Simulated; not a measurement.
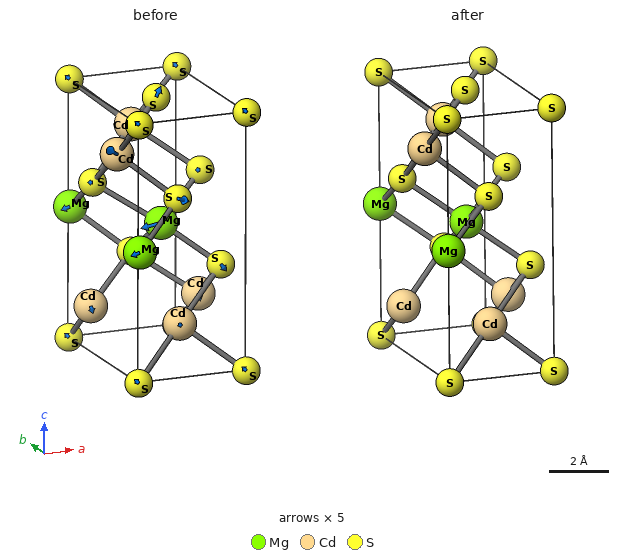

The structure of solid MgCd₂S₃ (a generated structure, set up in P1) (coarse preliminary run) before (left) and after (right) a relaxation, at one scale. The blue arrows give the displacements (the part carried along by the change of the cell is left out), magnified 5 times.

Style: ball-and-stick. Shown: the cell of the calculation, slightly off an axis.

These are results of DFT PBE, scalar-relativistic, plane waves, PAW, not measurements. Set-up: plane-wave cutoff 420 eV; k-point mesh 4 × 2 × 2; occupations gaussian; smearing width 0.1 eV; no spin polarisation; cell and atoms relaxed; force threshold 0.025 eV/Å; at most 60 steps.

Summarise the run.

The largest move relative to the cell is that of a Cd atom, 0.17 Å roughly along [−3 −2 1]. Largest moves by element: Cd 0.17 Å, Mg 0.15 Å, S 0.12 Å. The drawn cell changes at constant volume: a 3.935 → 3.837 Å (−2.5 %), b 6.582 → 6.625 Å (+0.7 %), c 9.190 → 9.362 Å (+1.9 %), α 90.3° → 89.9°, β 88.7° → 90.0°, γ 91.2° → 90.0°. Near-neighbour distances that change, for instance: Mg–S 2.843 → 2.653 Å, Cd–S 2.916 → 2.746 Å, Mg–S 2.493 → 2.652 Å, Cd–S 2.586 → 2.742 Å. Among the angles between lasting bonds that change: S–Mg–S 169.7° → 180.0°, S–Cd–S 82.2° → 91.1°, S–Cd–S 171.6° → 179.7°. Within 0.06 Å the space group is P1 at the start and P-3m1 at the end; at a tighter tolerance it can be lower. After 5 accepted moves (6 points after the start) the energy has fallen by 0.320 eV per cell of the calculation. The largest force component goes from 0.57 to 0.0021 eV/Å. Pressure: 0.83 GPa at the start and 0.00 GPa at the end. The SCF was repeated once at an unchanged geometry on a basis and grid sized afresh for the cell, which shifted the energy by 0.1 meV per cell of the calculation at most.

Run time: a run of the PBE cell relaxation behind this (12 atoms in its input) took 2.1 min of wall time on one thread of Intel Xeon Platinum 8259CL (Skylake/Cascade Lake), with a peak memory of 0.59 GiB. Command: `dft run input.yaml --threads 1 --pin off --max-ram 2560MiB --backend cpu --events-out ev --progress --plain --runs-dir out`. The host was shared, so the time is rough. The program was a development build.
